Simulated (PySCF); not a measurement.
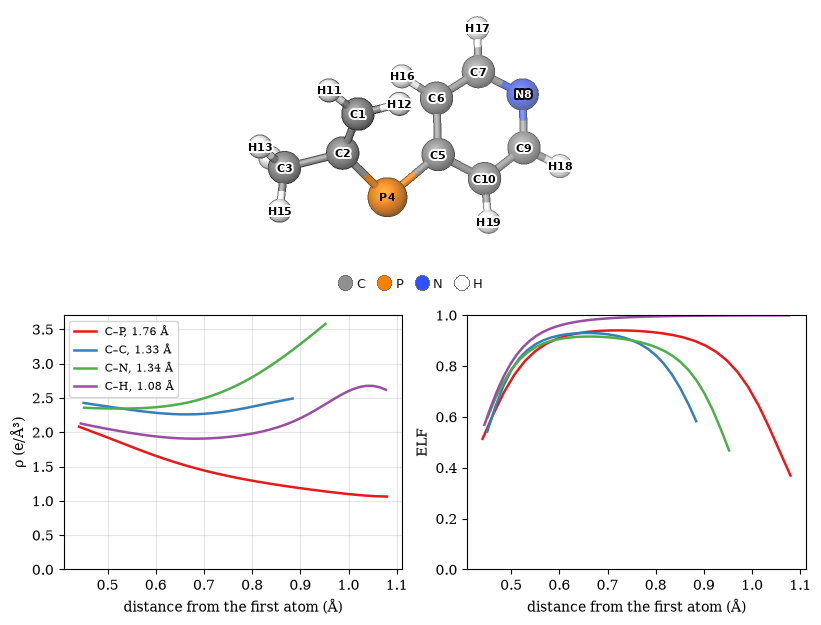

The picture shows: C₈H₉NP (SMILES C=C(C)[P-]c1ccncc1) (charge −1). Total electron density and electron localisation function along straight lines between neighbouring atoms. The curves leave out the atomic cores. The structure is drawn too.

Geometry: GFN2-xTB.

Method: PySCF 2.14.0, PBE0/pcSseg-1, SCF density, gas phase, non-relativistic.

```yaml
atoms:
  - { symbol: C, position_ang: [1.9197, -1.1563, 0.6243] }
  - { symbol: C, position_ang: [1.9493, 0.0786, 0.1198] }
  - { symbol: C, position_ang: [3.1146, 0.5347, -0.7163] }
  - { symbol: P, position_ang: [0.7489, 1.3923, 0.4850] }
  - { symbol: C, position_ang: [-0.8126, 0.5759, 0.4424] }
  - { symbol: C, position_ang: [-1.1172, -0.6737, -0.1429] }
  - { symbol: C, position_ang: [-2.4145, -1.1162, -0.1690] }
  - { symbol: N, position_ang: [-3.4670, -0.4554, 0.3219] }
  - { symbol: C, position_ang: [-3.1890, 0.7399, 0.8522] }
  - { symbol: C, position_ang: [-1.9364, 1.2867, 0.9296] }
  - { symbol: H, position_ang: [2.6976, -1.8774, 0.4007] }
  - { symbol: H, position_ang: [1.1216, -1.4959, 1.2633] }
  - { symbol: H, position_ang: [3.9186, -0.2042, -0.7194] }
  - { symbol: H, position_ang: [2.7888, 0.7067, -1.7433] }
  - { symbol: H, position_ang: [3.4959, 1.4811, -0.3331] }
  - { symbol: H, position_ang: [-0.3321, -1.2703, -0.5861] }
  - { symbol: H, position_ang: [-2.6556, -2.0777, -0.6194] }
  - { symbol: H, position_ang: [-4.0526, 1.2771, 1.2403] }
  - { symbol: H, position_ang: [-1.7878, 2.2635, 1.3731] }
```

What kind of bonding do the profiles show?

C–P (1.76 Å): ρ is about 1.2 e/Å³ halfway; the ELF peaks at about 0.95 between the atoms: localised, covalent bonding.
C–C (1.33 Å): ρ is about 2.3 e/Å³ halfway; the ELF peaks at about 0.95 between the atoms; a multiple bond.
C–N (1.34 Å): ρ at the midpoint is about 2.4 e/Å³; the ELF peaks at about 0.90 between the atoms, as expected for localised, covalent bonding.
C–H (1.08 Å): ρ is about 2 e/Å³ halfway; the ELF climbs to about 1 towards the hydrogen, as it does in any bond to H: a covalent bond by its length.

Time and hardware: the PBE0/pcSseg-1 NMR shielding run behind this (19 atoms in its input) took 62 s of wall time on one thread of Arm Neoverse V1, with a peak memory of 1 GiB. The host was shared with other jobs, which can slow a run.
